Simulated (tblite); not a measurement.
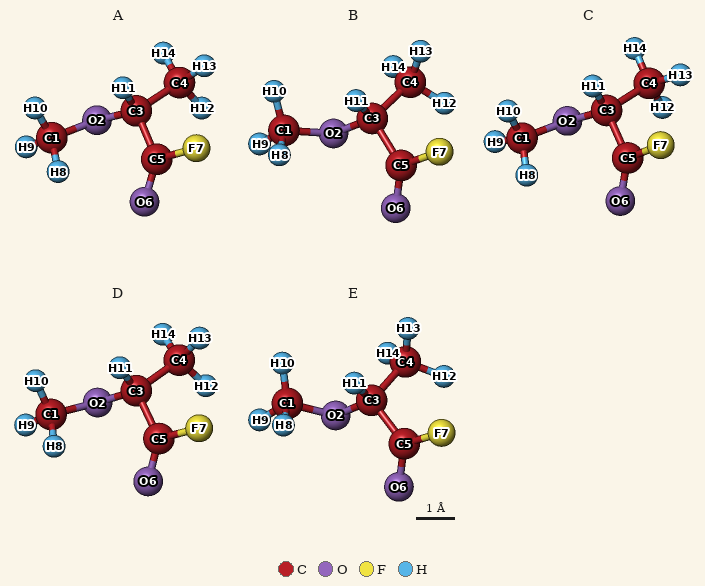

5 geometries from one relaxation of C4H7FO2, in shuffled order. Style: ball-and-stick. Shown at a tilt.

The calculation used GFN2-xTB geometry optimisation, gas phase in tblite. 

Q: Order the frames from highest to lowest energy.

A: E, B, D, A, C. They are steps 0, 37, 44, 54, 107, at +0.623 eV, +0.174 eV, +0.103 eV, +0.038 eV relative to the last. The atom that moves furthest after the best rigid fit is H13 (1.19 Å). By element the largest moves are H 1.19 Å, F 0.55 Å, O 0.54 Å, C 0.40 Å. Near-neighbour distances that change, for instance: C5–O6 1.228 → 1.177 Å, C1–H8 1.132 → 1.094 Å, C4–H13 1.118 → 1.086 Å, C3–C5 1.495 → 1.511 Å. Among the angles between lasting bonds that change: C3–C5–O6 122.9° → 131.1°, C1–O2–C3 108.2° → 114.9°, C3–C5–F7 116.2° → 109.6°. Groups turn about C3–C4 by about 50°, O2–C3 by about 50°. After 107 geometry steps the energy has fallen by 0.623 eV.

The GFN2-xTB geometry optimisation behind this (14 atoms in its input) took 0.52 s of wall time on one thread of Arm Neoverse V1, with a peak memory of 0.18 GiB. The host was shared, so the time is rough.
